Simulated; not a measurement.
# Fe/GaP/Pt, plane by plane

A film of GaP between Fe and Pt, with empty space beyond the electrodes. The atoms were relaxed with PBE.

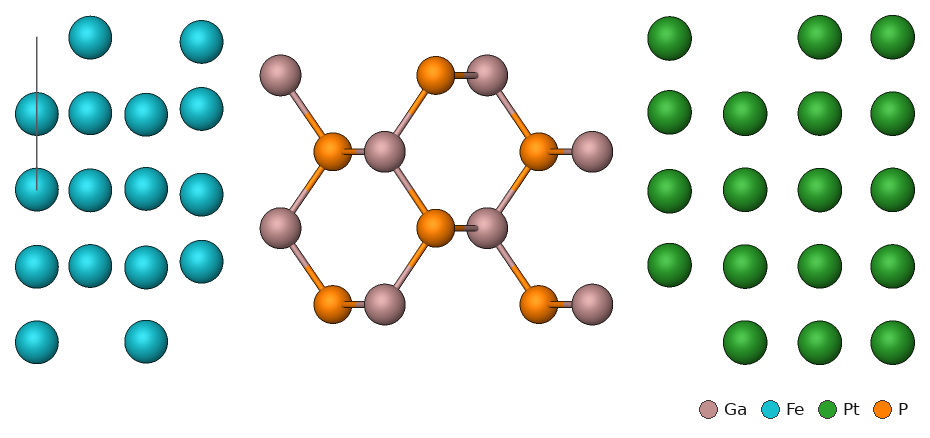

GaP has the zinc-blende structure here. Left to right the picture shows four planes of Fe, seven planes that each hold Ga or P, and four planes of Pt. From its first to its last plane the GaP film measures 8.17 Å. Next to it the electrodes' nearest planes stand 2.07 Å away on the left and 2.02 Å on the right. To share one net in the plane, the materials are stretched (+) or compressed (−) along the interface: GaP by +2.7 % and Pt by +0.8 %.

| plane | atoms | distance to the next (Å) |
| --- | --- | --- |
| 1 | 2 Fe | 1.40 |
| 2 | 2 Fe | 1.46 |
| 3 | 2 Fe | 1.45 |
| 4 | 2 Fe | 2.07 |
| 5 | 1 Ga | 1.37 |
| 6 | 1 P | 1.36 |
| 7 | 1 Ga | 1.34 |
| 8 | 1 P | 1.35 |
| 9 | 1 Ga | 1.35 |
| 10 | 1 P | 1.40 |
| 11 | 1 Ga | 2.02 |
| 12 | 2 Pt | 1.98 |
| 13 | 2 Pt | 1.96 |
| 14 | 2 Pt | 1.91 |
| 15 | 2 Pt |  |

The run (relaxation of atoms, PBE, spin-polarised, Ga4Fe8P3Pt8, 23 atoms, k-mesh 6×6×1, cutoff 420 eV) took 45 s on 1 × NVIDIA GB200 (shared by up to 2 runs) with 8 threads of Arm Neoverse V2, shared host.
